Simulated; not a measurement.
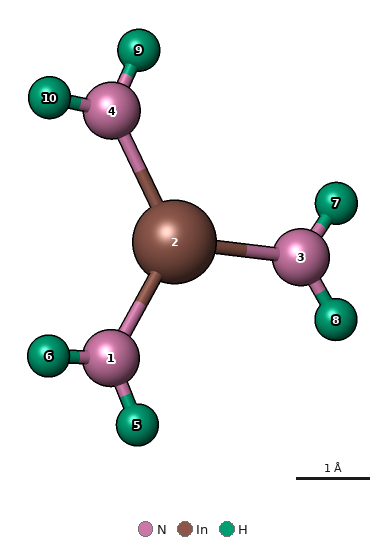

*The structure as given in the input (ball-and-stick view, seen at a tilt; atoms are numbered from 1 in the order of the input). Sticks mark near contacts.*

Bond lengths as drawn: H–N 1.00 Å and In–N 2.02 Å.

## Phonon calculation, with input and output: InN3H6

System: InN3H6.
Method: RHF/def2-SVPD.

Figures and captions count atoms from 1; the log counts them from 0 in places.

The input
```yaml
crystal:
  periodic: [false, false, false]
  atoms:
    - { symbol: "N", position_ang: [-1.719353, 0.666966, -0.832608] }
    - { symbol: In, position_ang: [-0.000195, -0.000391, 0.0005] }
    - { symbol: "N", position_ang: [0.425159, -1.978757, -0.003504] }
    - { symbol: "N", position_ang: [1.294304, 1.311516, 0.836029] }
    - { symbol: H, position_ang: [-2.403563, 0.081219, -1.26231] }
    - { symbol: H, position_ang: [-1.994573, 1.625581, -0.867861] }
    - { symbol: H, position_ang: [1.251188, -2.379556, 0.387552] }
    - { symbol: H, position_ang: [-0.16389, -2.682187, -0.396046] }
    - { symbol: H, position_ang: [2.1592, 1.057102, 1.263947] }
    - { symbol: H, position_ang: [1.151713, 2.298498, 0.874303] }
basis:
  gaussian: { orbitals: def2-SVPD }
hamiltonian:
  xc: hf
phonons: {}
```

Machine: 1 thread of Arm Neoverse V2, 24 GiB of memory available, shared host.

Command:
```bash
dft run input.yaml --threads 1 --pin off --max-ram 2560MiB --backend cpu --events-out ev --progress --plain --runs-dir out
```

The program's output
```
Engine: dft, aarch64-unknown-linux-gnu
Functional definition: HF
  exchange = exact_x
  correlation = 0
1618 factors; integrals over basis functions are off by at most 2.5e-4 eV
mean field evaluation 1: about -9680.0333 eV, gradient 5.2e1 eV
mean field evaluation 2: about -9680.1297 eV, gradient 5.2e1 eV
mean field evaluation 4: about -9685.7876 eV, gradient 2.8e0 eV
mean field evaluation 8: about -9685.8290 eV, gradient 1.1e-1 eV
mean field -9685.82911824 eV, -355.9476548046 hartree, gradient 9.7e-6 eV, S^2 0.000000; 0 other end points of the search recorded, 0 dependent functions left out
the calculation of the forces begins
reference -9685.82911824 eV, -355.9476548046 hartree; 24, 24 occupied and 116, 116 virtual orbitals, 1618 factors
these checks for a lower state are left out or cut short: stability, starts, cluster_reference, orbital_swaps, neighbouring_geometries, increment
1618 factors; integrals over basis functions are off by at most 2.5e-4 eV
mean field evaluation 16: about -9685.8290 eV, gradient 2.8e-4 eV
mean field -9685.82896100 eV, -355.9476490261 hartree, gradient 2.7e-6 eV, S^2 0.000000; 0 other end points of the search recorded, 0 dependent functions left out
[... from here on the field's lines of each further geometry are left out, up to the last ...]
the calculation of the forces begins
reference -9685.82911287 eV, -355.9476546073 hartree; 24, 24 occupied and 116, 116 virtual orbitals, 1618 factors
these checks for a lower state are left out or cut short: stability, starts, cluster_reference, orbital_swaps, neighbouring_geometries, increment
1618 factors; integrals over basis functions are off by at most 2.5e-4 eV
mean field -9685.82911431 eV, -355.9476546603 hartree, gradient 2.6e-6 eV, S^2 0.000000; 0 other end points of the search recorded, 0 dependent functions left out
the calculation of the forces begins
reference -9685.82911431 eV, -355.9476546603 hartree; 24, 24 occupied and 116, 116 virtual orbitals, 1618 factors
Total energy: -9685.82911824 eV, -355.9476548046 hartree
Atom 0 at    -1.719353     0.666966    -0.832608 Å, force    -0.002358     0.002089    -0.000523 eV/Å
Atom 1 at    -0.000195    -0.000391     0.000500 Å, force     0.001033    -0.000093    -0.001722 eV/Å
Atom 2 at     0.425159    -1.978757    -0.003504 Å, force     0.000142    -0.001614     0.000528 eV/Å
Atom 3 at     1.294304     1.311516     0.836029 Å, force     0.000840     0.002833     0.001250 eV/Å
Atom 4 at    -2.403563     0.081219    -1.262310 Å, force     0.001402    -0.000771     0.000777 eV/Å
Atom 5 at    -1.994573     1.625581    -0.867861 Å, force     0.000982    -0.001370     0.000497 eV/Å
Atom 6 at     1.251188    -2.379556     0.387552 Å, force    -0.000472     0.000989    -0.000074 eV/Å
Atom 7 at    -0.163890    -2.682187    -0.396046 Å, force    -0.000107     0.000901     0.000120 eV/Å
Atom 8 at     2.159200     1.057102     1.263947 Å, force    -0.001056    -0.001328    -0.000572 eV/Å
Atom 9 at     1.151713     2.298498     0.874303 Å, force    -0.000407    -0.001635    -0.000283 eV/Å
Dipole moment:    -0.000261    -0.000169     0.000516 e Å
Vibrations: 138.63 138.67 155.35 198.63 198.89 199.61 264.20 303.16 303.26 621.28 636.27 636.33 683.90 758.23 758.31 1667.96 1668.01 1682.79 3805.68 3805.74 3806.06 3915.12 3915.15 3915.28 cm⁻¹, zero-point energy 2.118673 eV
```

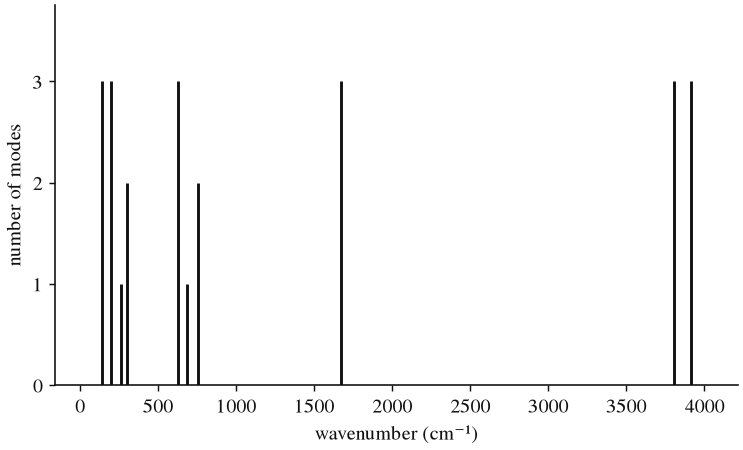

*Harmonic vibrational wavenumbers from the force constants; neighbouring modes closer than 17 cm⁻¹ are counted in one stick.*

24 modes from 139 to 3915 cm⁻¹, none imaginary.

Key numbers

| quantity | value |
| --- | --- |
| outcome | converged |
| total energy | −9685.8291 eV |
| mean-field energy | −9685.8291 eV |
| largest force (length of the vector) | 0.003 eV/Å |
| wall time | 4.8 min |
| peak memory | 0.35 GiB |
